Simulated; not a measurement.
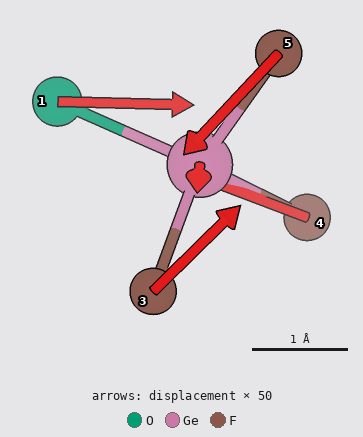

A relaxation of GeOF$_{3}$ (multiplicity 2). The starting structure is drawn; red arrows show the displacements, magnified 50 times. The two geometries are superimposed by the best rigid fit.

Style: ball-and-stick. Shown face on.

The start comes from PBE-D4/def2-SVP.

The calculation used UKS PBE0-D4/def2-TZVP.

The input:
```yaml
crystal:
  periodic: [false, false, false]
  atoms:
    - {symbol: O, position_ang: [-0.568821, 0.089780, 1.685596]}
    - {symbol: Ge, position_ang: [-0.002520, -0.006176, -0.010901]}
    - {symbol: F, position_ang: [1.404180, -1.009043, 0.012375]}
    - {symbol: F, position_ang: [-1.171072, -0.697640, -1.077590]}
    - {symbol: F, position_ang: [0.388133, 1.549379, -0.650880]}
basis:
  gaussian: {orbitals: def2-TZVP}
magnetization: {spin_polarized: true, initial_magnetization: 1}
hamiltonian: {xc: pbe0, dispersion: d4}
relax: {f_tol: 0.005, max_steps: 150}
```

Q: What happened in the run?

A: After 3 accepted moves (4 points after the start) the energy has fallen by 0.053 eV. Largest force component: 0.88 eV/Å at the start, 0.0016 eV/Å at the end. The line search rejected the trial step at point 3 of the run, counted from 0. The largest moves after the best rigid fit, 0.032 Å, are those of F4 and F5. By element the largest moves are F 0.032 Å, O 0.029 Å, Ge 0.008 Å. Some distances before and after: Ge2–F3 1.728 → 1.697 Å, O1–Ge2 1.791 → 1.770 Å.

Timing: a run of the PBE0-D4/def2-TZVP relaxation behind this (5 atoms in its input) took 67 s of wall time on 4 threads (processor not recorded). The program was a development build.
